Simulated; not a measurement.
**C$_{2}$H$_{3}$AgOS (Ag(CO)(SMe)) (charge +1, doublet): density, localisation and related maps**

```xyz
8

Ag    0.6045   -0.2900    1.3376
C     0.4022   -1.5049    3.0422
O     0.2928   -2.1525    3.9478
S     0.9244    1.1526   -0.5744
C    -0.3575    0.7633   -1.7613
H    -1.3473    0.9225   -1.3020
H    -0.2841   -0.2987   -2.0489
H    -0.2349    1.4078   -2.6409
```

Geometry: PBE0-D4/def2-SVP; core potentials replace the inner electrons of Ag.

These are results of UKS PBE0-D4/def2-TZVP, not measurements.

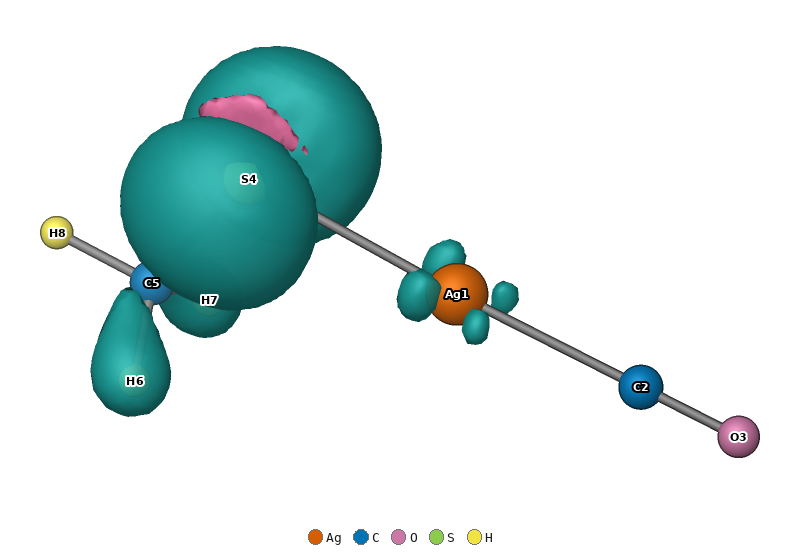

Figure 1. Isosurfaces of the spin density (α minus β) at +0.03 (teal) and −0.03 e/Å³ (pink), seen at a tilt.

### Where is the unpaired spin?

The unpaired spin (1 electron) lies mostly on S4 (about 0.9), in electrons by Hirshfeld's partition.

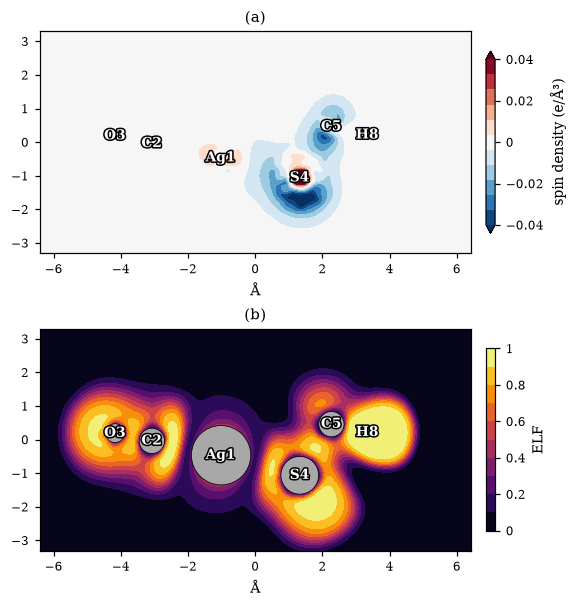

Figure 2. (a) spin density (α minus β); (b) electron localisation function on the plane of atoms S4, C5 and H8. Grey discs cover the atomic cores in the ELF map.

### What does the map show?

The section cuts through Ag, C, O, S and H sites. C–O (1.12 Å): the ELF peaks at about 0.85 between the atoms; a multiple bond. C–S (1.79 Å): the ELF peaks at about 0.90 between the atoms: a covalent bond. C–Ag (2.10 Å): the ELF peaks at about 0.95 in the valence shell of C, 0.6 Å from its nucleus, and is about 0.20 at the midpoint. Ag–S (2.42 Å): the ELF peaks at about 0.90 in the valence shell of S, 0.8 Å from its nucleus, and is about 0.35 at the midpoint. C–H (1.10 Å): the ELF climbs to about 1 towards the hydrogen, as it does in any bond to H (a covalent bond by its length). The ELF also peaks beside O3, away from the bonds: non-bonding electrons, paired or unpaired.

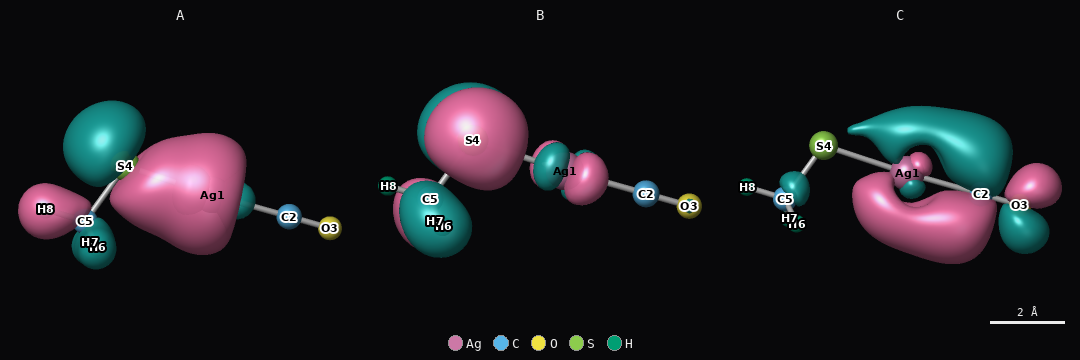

Figure 3. Three frontier orbitals at ±0.08 Å⁻³ᐟ² (teal and pink are the two phases), in no order.

### Which picture is the HOMO−1, the HOMO and the LUMO? All are α orbitals.

B is the HOMO−1 (α) (−13.53 eV). By Hirshfeld shares it lies mainly on S4 (about 70 %), Ag1 (about 10 %) and C5 (about 10 %); largely a lone pair of S4. A is the HOMO (α) (−12.93 eV). It lies mainly on S4 (about 50 %), Ag1 (about 35 %) and C5 (about 5 %). C is the LUMO (α) (−6.49 eV). Its weight (Hirshfeld) is mainly on C2 (about 45 %), Ag1 (about 25 %) and O3 (about 25 %).

### What is the gap between the highest occupied and lowest empty α orbitals?

6.44 eV between the orbital energies.

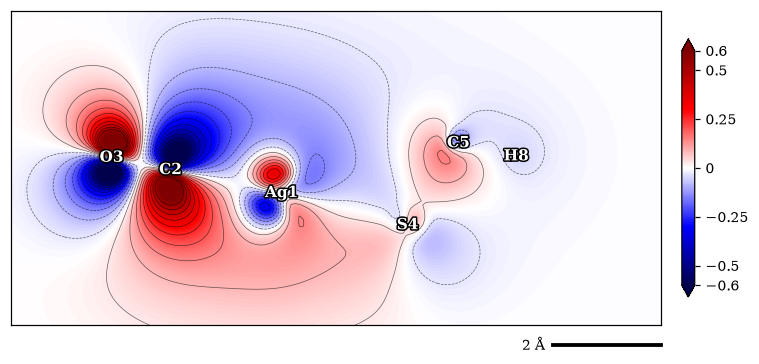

Figure 4. One frontier orbital on the plane of atoms S4, C5 and H8 (values in Å⁻³ᐟ²; the overall sign is arbitrary).

### Which orbital is it: HOMO (α) or LUMO (α)?

The LUMO (α), at −6.49 eV. By Hirshfeld shares it lies mainly on C2 (about 45 %), Ag1 (about 25 %) and O3 (about 25 %).

Time and hardware: the PBE0-D4/def2-TZVP single point behind this (8 atoms in its input) took 4.4 s of wall time on 4 threads of Arm Neoverse V2. Command: `dft run in.yaml --threads 4 --pin off --events-out ev --progress --plain --max-ram 3916MiB`. The host was shared, so the time is rough. The program was a development build.
